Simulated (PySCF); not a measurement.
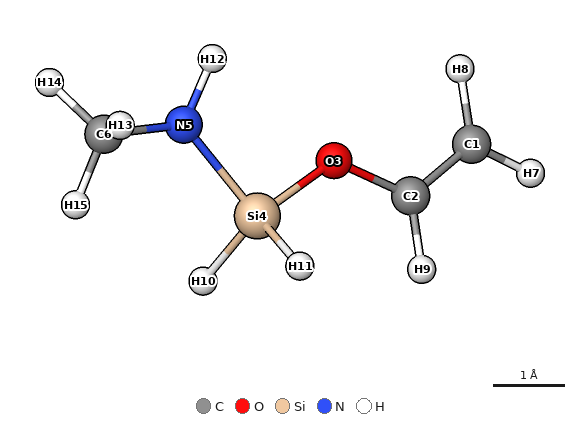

C3H9NOSi, before the relaxation. Style: ball-and-stick. Shown at a tilt.

The start comes from GFN2-xTB. Its atoms were then displaced at random by about 0.01 Å.

Computed with PySCF 2.14.0, density-fitted response routines, PBE0-D3(BJ)/def2-SVP geometry optimisation, gas phase.

```xyz
15

C     3.2246    0.9228    0.5048
C     2.3115    0.1264   -0.0431
O     0.9748    0.2890    0.1065
Si   -0.1885   -0.5975   -0.5046
N    -1.5662    0.2469    0.1046
C    -2.9209   -0.1910   -0.0692
H     4.2663    0.7914    0.3600
H     2.9124    1.7965    1.0884
H     2.6188   -0.7142   -0.6223
H    -0.2546   -0.5393   -1.9553
H    -0.0776   -2.0053   -0.0694
H    -1.4370    0.8036    0.9593
H    -3.2695   -0.8745    0.7118
H    -3.6200    0.6559   -0.0779
H    -2.9895   -0.7280   -1.0179
```

Question: What does the optimiser find from here?

Answer: The atom that moves furthest after the best rigid fit is H12 (2.00 Å). By element the largest moves are H 2.00 Å, N 1.02 Å, O 0.87 Å, C 0.64 Å, Si 0.53 Å. Near-neighbour distances that change, for instance: O3–Si4 1.585 → 1.687 Å, C2–H9 1.066 → 1.101 Å, C1–H7 1.060 → 1.090 Å, Si4–H10 1.453 → 1.484 Å. Bond angles that change, for instance: O3–Si4–N5 100.1° → 116.1°, O3–Si4–H10 113.3° → 102.7°, N5–Si4–H11 115.0° → 106.5°. Among other motions, groups turn about O3–Si4 by about 100°. The energy falls by 10.4 kcal/mol in 23 geometry steps.

History of the run:

| step | E − E(0), kcal/mol |
| --- | --- |
| 0 | 0.00 |
| 1 | -5.99 |
| 2 | -6.32 |
| 3 | -6.36 |
| 4 | -6.71 |
| 5 | -6.86 |
| 6 | -7.08 |
| 7 | -7.41 |
| 8 | -7.82 |
| 9 | -8.12 |
| 10 | -8.23 |
| 11 | -8.47 |
| 12 | -9.23 |
| 13 | -9.15 |
| 14 | -9.75 |
| 15 | -9.64 |
| 16 | -9.94 |
| 17 | -10.08 |
| 18 | -10.19 |
| 19 | -10.28 |
| 20 | -10.34 |
| 21 | -10.37 |
| 22 | -10.39 |
| 23 | -10.39 |

The structure at the end:

```xyz
15

C     2.8154    1.2526    0.3418
C     2.0127    0.1988    0.1892
O     1.0466    0.1318   -0.7474
Si   -0.1857   -1.0184   -0.8212
N    -1.5165   -0.7663    0.2272
C    -2.5120    0.2707    0.0854
H     3.5926    1.2367    1.1064
H     2.7130    2.1336   -0.2954
H     2.1208   -0.6898    0.8304
H    -0.6439   -0.9158   -2.2286
H     0.4090   -2.3341   -0.4431
H    -1.4862   -1.1909    1.1474
H    -3.5198   -0.0973    0.3419
H    -2.3100    1.1641    0.7044
H    -2.5514    0.6069   -0.9625
```

After the run, drawn alike:

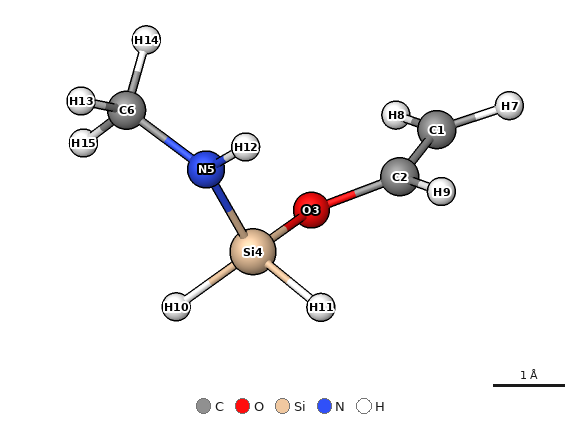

The PBE0-D3(BJ)/def2-SVP geometry optimisation behind this (15 atoms in its input) needed 2.6 min of wall time on one thread of Arm Neoverse V2, with a peak memory of 0.56 GiB. The host was shared with other jobs, which can slow a run.
